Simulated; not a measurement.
Molecular dynamics, with input and output: ZrNH$_{5}$Cl$_{2}$O (part 1 of 3)

- system: ZrNH$_{5}$Cl$_{2}$O
- method: RKS PBE0/def2-SVP

It belongs to a series of runs on one base structure; here: dynamics from the highest image of the converged band.

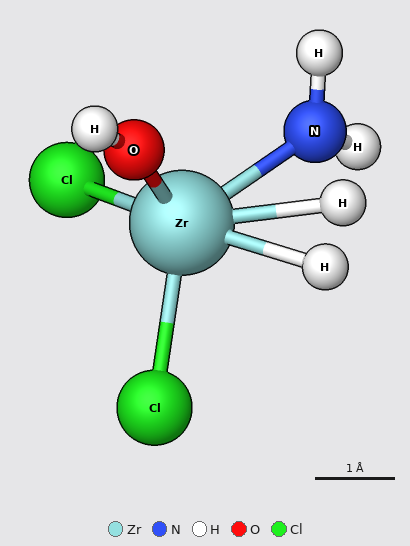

**Figure 1.** The structure as given in the input (ball-and-stick view, seen at a tilt). Sticks mark near contacts. Bond lengths as drawn: Cl–Zr 2.37 to 2.39 Å, H–N 1.02 Å, H–O 0.96 Å, H–Zr 2.07 Å, N–Zr 2.17 Å and O–Zr 1.89 Å.

Input
```yaml
crystal:
  periodic: [false, false, false]
  atoms:
    - { symbol: Zr, position_ang: [-0.0211, 0.131771, 0.154142] }
    - { symbol: "N", position_ang: [0.267834, 0.192663, 2.306071] }
    - { symbol: H, position_ang: [-0.452943, 0.401772, 2.99409] }
    - { symbol: H, position_ang: [0.988687, -0.386667, 2.734673] }
    - { symbol: O, position_ang: [1.65239, -0.398969, -0.541042] }
    - { symbol: H, position_ang: [2.361764, -0.652182, -1.13415] }
    - { symbol: Cl, position_ang: [-1.319817, 1.529501, -1.257298] }
    - { symbol: Cl, position_ang: [-1.45026, -1.777612, 0.144625] }
    - { symbol: H, position_ang: [0.619861, 1.956905, 0.879594] }
    - { symbol: H, position_ang: [0.621684, 1.356517, 1.698393] }
basis:
  gaussian: { orbitals: def2-SVP }
hamiltonian:
  xc: pbe0
md:
  timestep: 0.5
  n_steps: 200
  ensemble: nve
  temperature: 100.0
  initial_velocities: maxwell_boltzmann
  seed: 10506
```

Machine: 4 threads of Arm Neoverse V2, 24 GiB of memory available, shared host.

Launch command:
```bash
dft run input.yaml --threads 4 --pin off --max-ram 5120MiB --backend cpu --events-out ev --progress --plain --runs-dir out
```

Output
```
Engine: dft, aarch64-unknown-linux-gnu
Functional definition: PBE0
  parameter a = 0.25
  parameter kappa = 0.804
  parameter beta = 0.06672455060314922
  exchange = (1 - a)*pbe_x(kappa = kappa, mu = beta*pi^2/3) + a*exact_x
  correlation = pbe_c(beta = beta)
1271 factors; integrals over basis functions are off by at most 3.2e-4 eV
mean field evaluation 1: about -29917.3344 eV, gradient 7.1e1 eV
mean field evaluation 2: about -29872.9175 eV, gradient 1.6e2 eV
mean field evaluation 4: about -29926.5291 eV, gradient 1.1e1 eV
mean field evaluation 8: about -29926.8582 eV, gradient 4.1e-1 eV
mean field evaluation 16: about -29926.8587 eV, gradient 5.3e-5 eV
mean field -29926.85866356 eV, -1099.7917707325 hartree, gradient 5.3e-5 eV, S^2 0.000000; 0 other end points of the search recorded, 0 dependent functions left out
the calculation of the forces begins
reference -29926.85873393 eV, -1099.7917733184 hartree; 33, 33 occupied and 87, 87 virtual orbitals, 1271 factors
md step     0: t =     0.00 fs  T =   100.0 K  F+E_penalty+E_count = -29926.85866356 eV  E_kin = 0.103408 eV  conserved = -29926.75525556 eV  (29 SCF iters)
these checks for a lower state are left out or cut short: starts, cluster_reference, orbital_swaps, neighbouring_geometries, increment
1271 factors; integrals over basis functions are off by at most 3.2e-4 eV
mean field -29926.85580694 eV, -1099.7916657537 hartree, gradient 1.6e-5 eV, S^2 0.000000; 0 other end points of the search recorded, 0 dependent functions left out
the calculation of the forces begins
reference -29926.85587734 eV, -1099.7916683406 hartree; 33, 33 occupied and 87, 87 virtual orbitals, 1271 factors
md step     1: t =     0.50 fs  T =    97.3 K  F+E_penalty+E_count = -29926.85580694 eV  E_kin = 0.100631 eV  conserved = -29926.75517592 eV  (34 SCF iters)
[... from here on the SCF iterations and repeated set-up lines of each step are left out, up to the last step ...]
md step     2: t =     1.00 fs  T =    90.7 K  F+E_penalty+E_count = -29926.84871257 eV  E_kin = 0.093770 eV  conserved = -29926.75494238 eV  (26 SCF iters)
md step     3: t =     1.50 fs  T =    83.5 K  F+E_penalty+E_count = -29926.84101046 eV  E_kin = 0.086325 eV  conserved = -29926.75468535 eV  (26 SCF iters)
md step     4: t =     2.00 fs  T =    79.4 K  F+E_penalty+E_count = -29926.83663183 eV  E_kin = 0.082061 eV  conserved = -29926.75457095 eV  (26 SCF iters)
md step     5: t =     2.50 fs  T =    79.9 K  F+E_penalty+E_count = -29926.83731887 eV  E_kin = 0.082644 eV  conserved = -29926.75467457 eV  (26 SCF iters)
md step     6: t =     3.00 fs  T =    83.7 K  F+E_penalty+E_count = -29926.84150540 eV  E_kin = 0.086587 eV  conserved = -29926.75491839 eV  (26 SCF iters)
md step     7: t =     3.50 fs  T =    87.3 K  F+E_penalty+E_count = -29926.84546607 eV  E_kin = 0.090327 eV  conserved = -29926.75513924 eV  (26 SCF iters)
md step     8: t =     4.00 fs  T =    87.6 K  F+E_penalty+E_count = -29926.84576412 eV  E_kin = 0.090552 eV  conserved = -29926.75521240 eV  (26 SCF iters)
md step     9: t =     4.50 fs  T =    83.2 K  F+E_penalty+E_count = -29926.84118226 eV  E_kin = 0.086065 eV  conserved = -29926.75511763 eV  (26 SCF iters)
md step    10: t =     5.00 fs  T =    75.6 K  F+E_penalty+E_count = -29926.83310118 eV  E_kin = 0.078180 eV  conserved = -29926.75492137 eV  (26 SCF iters)
md step    11: t =     5.50 fs  T =    67.5 K  F+E_penalty+E_count = -29926.82452994 eV  E_kin = 0.069810 eV  conserved = -29926.75472009 eV  (27 SCF iters)
md step    12: t =     6.00 fs  T =    61.9 K  F+E_penalty+E_count = -29926.81860377 eV  E_kin = 0.064007 eV  conserved = -29926.75459629 eV  (27 SCF iters)
md step    13: t =     6.50 fs  T =    60.6 K  F+E_penalty+E_count = -29926.81726615 eV  E_kin = 0.062671 eV  conserved = -29926.75459498 eV  (26 SCF iters)
md step    14: t =     7.00 fs  T =    63.7 K  F+E_penalty+E_count = -29926.82054030 eV  E_kin = 0.065825 eV  conserved = -29926.75471485 eV  (26 SCF iters)
md step    15: t =     7.50 fs  T =    69.3 K  F+E_penalty+E_count = -29926.82655557 eV  E_kin = 0.071649 eV  conserved = -29926.75490670 eV  (26 SCF iters)
md step    16: t =     8.00 fs  T =    74.7 K  F+E_penalty+E_count = -29926.83234763 eV  E_kin = 0.077266 eV  conserved = -29926.75508191 eV  (27 SCF iters)
md step    17: t =     8.50 fs  T =    77.5 K  F+E_penalty+E_count = -29926.83526412 eV  E_kin = 0.080122 eV  conserved = -29926.75514172 eV  (27 SCF iters)
md step    18: t =     9.00 fs  T =    76.8 K  F+E_penalty+E_count = -29926.83448095 eV  E_kin = 0.079450 eV  conserved = -29926.75503110 eV  (27 SCF iters)
md step    19: t =     9.50 fs  T =    74.5 K  F+E_penalty+E_count = -29926.83179111 eV  E_kin = 0.076999 eV  conserved = -29926.75479247 eV  (27 SCF iters)
md step    20: t =    10.00 fs  T =    73.8 K  F+E_penalty+E_count = -29926.83089790 eV  E_kin = 0.076334 eV  conserved = -29926.75456349 eV  (27 SCF iters)
md step    21: t =    10.50 fs  T =    78.2 K  F+E_penalty+E_count = -29926.83531665 eV  E_kin = 0.080830 eV  conserved = -29926.75448702 eV  (30 SCF iters)
md step    22: t =    11.00 fs  T =    88.6 K  F+E_penalty+E_count = -29926.84624079 eV  E_kin = 0.091643 eV  conserved = -29926.75459754 eV  (27 SCF iters)
md step    23: t =    11.50 fs  T =   103.7 K  F+E_penalty+E_count = -29926.86202604 eV  E_kin = 0.107230 eV  conserved = -29926.75479638 eV  (34 SCF iters)
md step    24: t =    12.00 fs  T =   120.6 K  F+E_penalty+E_count = -29926.87964950 eV  E_kin = 0.124708 eV  conserved = -29926.75494115 eV  (34 SCF iters)
md step    25: t =    12.50 fs  T =   137.2 K  F+E_penalty+E_count = -29926.89686460 eV  E_kin = 0.141913 eV  conserved = -29926.75495204 eV  (33 SCF iters)
md step    26: t =    13.00 fs  T =   153.4 K  F+E_penalty+E_count = -29926.91347805 eV  E_kin = 0.158631 eV  conserved = -29926.75484669 eV  (33 SCF iters)
md step    27: t =    13.50 fs  T =   170.6 K  F+E_penalty+E_count = -29926.93116461 eV  E_kin = 0.176456 eV  conserved = -29926.75470871 eV  (33 SCF iters)
md step    28: t =    14.00 fs  T =   191.1 K  F+E_penalty+E_count = -29926.95223638 eV  E_kin = 0.197596 eV  conserved = -29926.75464019 eV  (33 SCF iters)
md step    29: t =    14.50 fs  T =   216.0 K  F+E_penalty+E_count = -29926.97808811 eV  E_kin = 0.223360 eV  conserved = -29926.75472769 eV  (33 SCF iters)
md step    30: t =    15.00 fs  T =   244.5 K  F+E_penalty+E_count = -29927.00788760 eV  E_kin = 0.252871 eV  conserved = -29926.75501615 eV  (32 SCF iters)
md step    31: t =    15.50 fs  T =   273.2 K  F+E_penalty+E_count = -29927.03794879 eV  E_kin = 0.282472 eV  conserved = -29926.75547690 eV  (32 SCF iters)
md step    32: t =    16.00 fs  T =   296.2 K  F+E_penalty+E_count = -29927.06227362 eV  E_kin = 0.306304 eV  conserved = -29926.75596974 eV  (32 SCF iters)
md step    33: t =    16.50 fs  T =   308.0 K  F+E_penalty+E_count = -29927.07475700 eV  E_kin = 0.318521 eV  conserved = -29926.75623623 eV  (32 SCF iters)
md step    34: t =    17.00 fs  T =   306.5 K  F+E_penalty+E_count = -29927.07299294 eV  E_kin = 0.316992 eV  conserved = -29926.75600097 eV  (32 SCF iters)
md step    35: t =    17.50 fs  T =   296.7 K  F+E_penalty+E_count = -29927.06202912 eV  E_kin = 0.306813 eV  conserved = -29926.75521660 eV  (32 SCF iters)
md step    36: t =    18.00 fs  T =   290.4 K  F+E_penalty+E_count = -29927.05454795 eV  E_kin = 0.300264 eV  conserved = -29926.75428426 eV  (33 SCF iters)
md step    37: t =    18.50 fs  T =   300.5 K  F+E_penalty+E_count = -29927.06466940 eV  E_kin = 0.310774 eV  conserved = -29926.75389560 eV  (33 SCF iters)
md step    38: t =    19.00 fs  T =   332.3 K  F+E_penalty+E_count = -29927.09802124 eV  E_kin = 0.343582 eV  conserved = -29926.75443880 eV  (33 SCF iters)
md step    39: t =    19.50 fs  T =   377.9 K  F+E_penalty+E_count = -29927.14638311 eV  E_kin = 0.390794 eV  conserved = -29926.75558867 eV  (33 SCF iters)
md step    40: t =    20.00 fs  T =   421.5 K  F+E_penalty+E_count = -29927.19243200 eV  E_kin = 0.435821 eV  conserved = -29926.75661141 eV  (30 SCF iters)
md step    41: t =    20.50 fs  T =   448.2 K  F+E_penalty+E_count = -29927.22042424 eV  E_kin = 0.463436 eV  conserved = -29926.75698873 eV  (33 SCF iters)
md step    42: t =    21.00 fs  T =   452.0 K  F+E_penalty+E_count = -29927.22408300 eV  E_kin = 0.467400 eV  conserved = -29926.75668282 eV  (33 SCF iters)
md step    43: t =    21.50 fs  T =   436.7 K  F+E_penalty+E_count = -29927.20759448 eV  E_kin = 0.451627 eV  conserved = -29926.75596757 eV  (33 SCF iters)
md step    44: t =    22.00 fs  T =   412.5 K  F+E_penalty+E_count = -29927.18174921 eV  E_kin = 0.426581 eV  conserved = -29926.75516837 eV  (33 SCF iters)
md step    45: t =    22.50 fs  T =   391.1 K  F+E_penalty+E_count = -29927.15898146 eV  E_kin = 0.404459 eV  conserved = -29926.75452217 eV  (33 SCF iters)
md step    46: t =    23.00 fs  T =   382.4 K  F+E_penalty+E_count = -29927.14954688 eV  E_kin = 0.395387 eV  conserved = -29926.75415983 eV  (34 SCF iters)
md step    47: t =    23.50 fs  T =   391.8 K  F+E_penalty+E_count = -29927.15929967 eV  E_kin = 0.405165 eV  conserved = -29926.75413502 eV  (33 SCF iters)
md step    48: t =    24.00 fs  T =   420.0 K  F+E_penalty+E_count = -29927.18874130 eV  E_kin = 0.434291 eV  conserved = -29926.75445000 eV  (32 SCF iters)
md step    49: t =    24.50 fs  T =   462.2 K  F+E_penalty+E_count = -29927.23299717 eV  E_kin = 0.477939 eV  conserved = -29926.75505770 eV  (32 SCF iters)
md step    50: t =    25.00 fs  T =   509.4 K  F+E_penalty+E_count = -29927.28266248 eV  E_kin = 0.526811 eV  conserved = -29926.75585103 eV  (32 SCF iters)
md step    51: t =    25.50 fs  T =   550.3 K  F+E_penalty+E_count = -29927.32567803 eV  E_kin = 0.569037 eV  conserved = -29926.75664060 eV  (32 SCF iters)
md step    52: t =    26.00 fs  T =   573.8 K  F+E_penalty+E_count = -29927.35048674 eV  E_kin = 0.593343 eV  conserved = -29926.75714420 eV  (32 SCF iters)
md step    53: t =    26.50 fs  T =   573.9 K  F+E_penalty+E_count = -29927.35049736 eV  E_kin = 0.593466 eV  conserved = -29926.75703104 eV  (32 SCF iters)
md step    54: t =    27.00 fs  T =   553.9 K  F+E_penalty+E_count = -29927.32891920 eV  E_kin = 0.572796 eV  conserved = -29926.75612290 eV  (32 SCF iters)
md step    55: t =    27.50 fs  T =   528.0 K  F+E_penalty+E_count = -29927.30076583 eV  E_kin = 0.546013 eV  conserved = -29926.75475269 eV  (33 SCF iters)
md step    56: t =    28.00 fs  T =   515.7 K  F+E_penalty+E_count = -29927.28710633 eV  E_kin = 0.533252 eV  conserved = -29926.75385401 eV  (33 SCF iters)
md step    57: t =    28.50 fs  T =   528.9 K  F+E_penalty+E_count = -29927.30119748 eV  E_kin = 0.546966 eV  conserved = -29926.75423163 eV  (33 SCF iters)
md step    58: t =    29.00 fs  T =   562.4 K  F+E_penalty+E_count = -29927.33718368 eV  E_kin = 0.581559 eV  conserved = -29926.75562451 eV  (34 SCF iters)
md step    59: t =    29.50 fs  T =   596.7 K  F+E_penalty+E_count = -29927.37396198 eV  E_kin = 0.617027 eV  conserved = -29926.75693496 eV  (30 SCF iters)
md step    60: t =    30.00 fs  T =   612.8 K  F+E_penalty+E_count = -29927.39099587 eV  E_kin = 0.633644 eV  conserved = -29926.75735152 eV  (33 SCF iters)
md step    61: t =    30.50 fs  T =   603.2 K  F+E_penalty+E_count = -29927.38063342 eV  E_kin = 0.623751 eV  conserved = -29926.75688207 eV  (34 SCF iters)
md step    62: t =    31.00 fs  T =   573.3 K  F+E_penalty+E_count = -29927.34879840 eV  E_kin = 0.592792 eV  conserved = -29926.75600630 eV  (33 SCF iters)
md step    63: t =    31.50 fs  T =   534.8 K  F+E_penalty+E_count = -29927.30825691 eV  E_kin = 0.553071 eV  conserved = -29926.75518618 eV  (33 SCF iters)
md step    64: t =    32.00 fs  T =   499.9 K  F+E_penalty+E_count = -29927.27155442 eV  E_kin = 0.516895 eV  conserved = -29926.75465979 eV  (33 SCF iters)
md step    65: t =    32.50 fs  T =   476.4 K  F+E_penalty+E_count = -29927.24705854 eV  E_kin = 0.492593 eV  conserved = -29926.75446527 eV  (33 SCF iters)
md step    66: t =    33.00 fs  T =   467.6 K  F+E_penalty+E_count = -29927.23807856 eV  E_kin = 0.483546 eV  conserved = -29926.75453284 eV  (33 SCF iters)
md step    67: t =    33.50 fs  T =   472.9 K  F+E_penalty+E_count = -29927.24375856 eV  E_kin = 0.488984 eV  conserved = -29926.75477456 eV  (33 SCF iters)
md step    68: t =    34.00 fs  T =   488.6 K  F+E_penalty+E_count = -29927.26040477 eV  E_kin = 0.505266 eV  conserved = -29926.75513875 eV  (34 SCF iters)
md step    69: t =    34.50 fs  T =   509.4 K  F+E_penalty+E_count = -29927.28233832 eV  E_kin = 0.526713 eV  conserved = -29926.75562565 eV  (35 SCF iters)
md step    70: t =    35.00 fs  T =   527.9 K  F+E_penalty+E_count = -29927.30210097 eV  E_kin = 0.545889 eV  conserved = -29926.75621217 eV  (35 SCF iters)
md step    71: t =    35.50 fs  T =   536.2 K  F+E_penalty+E_count = -29927.31113647 eV  E_kin = 0.554429 eV  conserved = -29926.75670702 eV  (35 SCF iters)
md step    72: t =    36.00 fs  T =   528.2 K  F+E_penalty+E_count = -29927.30290840 eV  E_kin = 0.546192 eV  conserved = -29926.75671643 eV  (35 SCF iters)
md step    73: t =    36.50 fs  T =   505.4 K  F+E_penalty+E_count = -29927.27856083 eV  E_kin = 0.522598 eV  conserved = -29926.75596252 eV  (35 SCF iters)
md step    74: t =    37.00 fs  T =   479.2 K  F+E_penalty+E_count = -29927.25029286 eV  E_kin = 0.495488 eV  conserved = -29926.75480532 eV  (35 SCF iters)
md step    75: t =    37.50 fs  T =   465.4 K  F+E_penalty+E_count = -29927.23548054 eV  E_kin = 0.481282 eV  conserved = -29926.75419855 eV  (34 SCF iters)
md step    76: t =    38.00 fs  T =   472.1 K  F+E_penalty+E_count = -29927.24294464 eV  E_kin = 0.488218 eV  conserved = -29926.75472626 eV  (34 SCF iters)
md step    77: t =    38.50 fs  T =   492.1 K  F+E_penalty+E_count = -29927.26480769 eV  E_kin = 0.508920 eV  conserved = -29926.75588795 eV  (31 SCF iters)
md step    78: t =    39.00 fs  T =   509.4 K  F+E_penalty+E_count = -29927.28350097 eV  E_kin = 0.526790 eV  conserved = -29926.75671112 eV  (34 SCF iters)
md step    79: t =    39.50 fs  T =   511.6 K  F+E_penalty+E_count = -29927.28574971 eV  E_kin = 0.528997 eV  conserved = -29926.75675224 eV  (35 SCF iters)
md step    80: t =    40.00 fs  T =   496.4 K  F+E_penalty+E_count = -29927.26961222 eV  E_kin = 0.513362 eV  conserved = -29926.75624992 eV  (34 SCF iters)
md step    81: t =    40.50 fs  T =   470.0 K  F+E_penalty+E_count = -29927.24165521 eV  E_kin = 0.486008 eV  conserved = -29926.75564728 eV  (34 SCF iters)
md step    82: t =    41.00 fs  T =   440.4 K  F+E_penalty+E_count = -29927.21060847 eV  E_kin = 0.455403 eV  conserved = -29926.75520559 eV  (34 SCF iters)
md step    83: t =    41.50 fs  T =   414.2 K  F+E_penalty+E_count = -29927.18327596 eV  E_kin = 0.428333 eV  conserved = -29926.75494335 eV  (35 SCF iters)
md step    84: t =    42.00 fs  T =   395.7 K  F+E_penalty+E_count = -29927.16394206 eV  E_kin = 0.409172 eV  conserved = -29926.75476999 eV  (34 SCF iters)
md step    85: t =    42.50 fs  T =   387.6 K  F+E_penalty+E_count = -29927.15547477 eV  E_kin = 0.400831 eV  conserved = -29926.75464414 eV  (34 SCF iters)
md step    86: t =    43.00 fs  T =   391.8 K  F+E_penalty+E_count = -29927.15978816 eV  E_kin = 0.405132 eV  conserved = -29926.75465651 eV  (34 SCF iters)
md step    87: t =    43.50 fs  T =   407.6 K  F+E_penalty+E_count = -29927.17648114 eV  E_kin = 0.421509 eV  conserved = -29926.75497174 eV  (35 SCF iters)
md step    88: t =    44.00 fs  T =   430.3 K  F+E_penalty+E_count = -29927.20056013 eV  E_kin = 0.444914 eV  conserved = -29926.75564632 eV  (35 SCF iters)
md step    89: t =    44.50 fs  T =   450.1 K  F+E_penalty+E_count = -29927.22193101 eV  E_kin = 0.465480 eV  conserved = -29926.75645109 eV  (34 SCF iters)
md step    90: t =    45.00 fs  T =   456.7 K  F+E_penalty+E_count = -29927.22913569 eV  E_kin = 0.472250 eV  conserved = -29926.75688542 eV  (34 SCF iters)
md step    91: t =    45.50 fs  T =   445.2 K  F+E_penalty+E_count = -29927.21685787 eV  E_kin = 0.460371 eV  conserved = -29926.75648674 eV  (34 SCF iters)
md step    92: t =    46.00 fs  T =   422.7 K  F+E_penalty+E_count = -29927.19238023 eV  E_kin = 0.437059 eV  conserved = -29926.75532158 eV  (34 SCF iters)
md step    93: t =    46.50 fs  T =   405.9 K  F+E_penalty+E_count = -29927.17392178 eV  E_kin = 0.419727 eV  conserved = -29926.75419487 eV  (35 SCF iters)
md step    94: t =    47.00 fs  T =   410.5 K  F+E_penalty+E_count = -29927.17850204 eV  E_kin = 0.424452 eV  conserved = -29926.75404992 eV  (35 SCF iters)
md step    95: t =    47.50 fs  T =   438.4 K  F+E_penalty+E_count = -29927.20833933 eV  E_kin = 0.453351 eV  conserved = -29926.75498846 eV  (35 SCF iters)
md step    96: t =    48.00 fs  T =   476.9 K  F+E_penalty+E_count = -29927.24933753 eV  E_kin = 0.493145 eV  conserved = -29926.75619206 eV  (30 SCF iters)
md step    97: t =    48.50 fs  T =   508.6 K  F+E_penalty+E_count = -29927.28274099 eV  E_kin = 0.525894 eV  conserved = -29926.75684710 eV  (35 SCF iters)
md step    98: t =    49.00 fs  T =   522.7 K  F+E_penalty+E_count = -29927.29729851 eV  E_kin = 0.540503 eV  conserved = -29926.75679588 eV  (35 SCF iters)
md step    99: t =    49.50 fs  T =   518.4 K  F+E_penalty+E_count = -29927.29238431 eV  E_kin = 0.536037 eV  conserved = -29926.75634758 eV  (35 SCF iters)
md step   100: t =    50.00 fs  T =   501.1 K  F+E_penalty+E_count = -29927.27401207 eV  E_kin = 0.518194 eV  conserved = -29926.75581830 eV  (34 SCF iters)
md step   101: t =    50.50 fs  T =   478.5 K  F+E_penalty+E_count = -29927.25016094 eV  E_kin = 0.494832 eV  conserved = -29926.75532928 eV  (35 SCF iters)
md step   102: t =    51.00 fs  T =   458.1 K  F+E_penalty+E_count = -29927.22860332 eV  E_kin = 0.473707 eV  conserved = -29926.75489678 eV  (34 SCF iters)
md step   103: t =    51.50 fs  T =   446.4 K  F+E_penalty+E_count = -29927.21624156 eV  E_kin = 0.461654 eV  conserved = -29926.75458742 eV  (34 SCF iters)
md step   104: t =    52.00 fs  T =   448.1 K  F+E_penalty+E_count = -29927.21786689 eV  E_kin = 0.463323 eV  conserved = -29926.75454437 eV  (34 SCF iters)
md step   105: t =    52.50 fs  T =   463.3 K  F+E_penalty+E_count = -29927.23400283 eV  E_kin = 0.479133 eV  conserved = -29926.75486943 eV  (34 SCF iters)
md step   106: t =    53.00 fs  T =   487.4 K  F+E_penalty+E_count = -29927.25950536 eV  E_kin = 0.504003 eV  conserved = -29926.75550214 eV  (35 SCF iters)
```

Run time: the PBE0/def2-SVP dynamics run behind this (10 atoms in its input) needed 8 min on 4 threads of Arm Neoverse V2. The machine was shared with other jobs. The program was a development build.
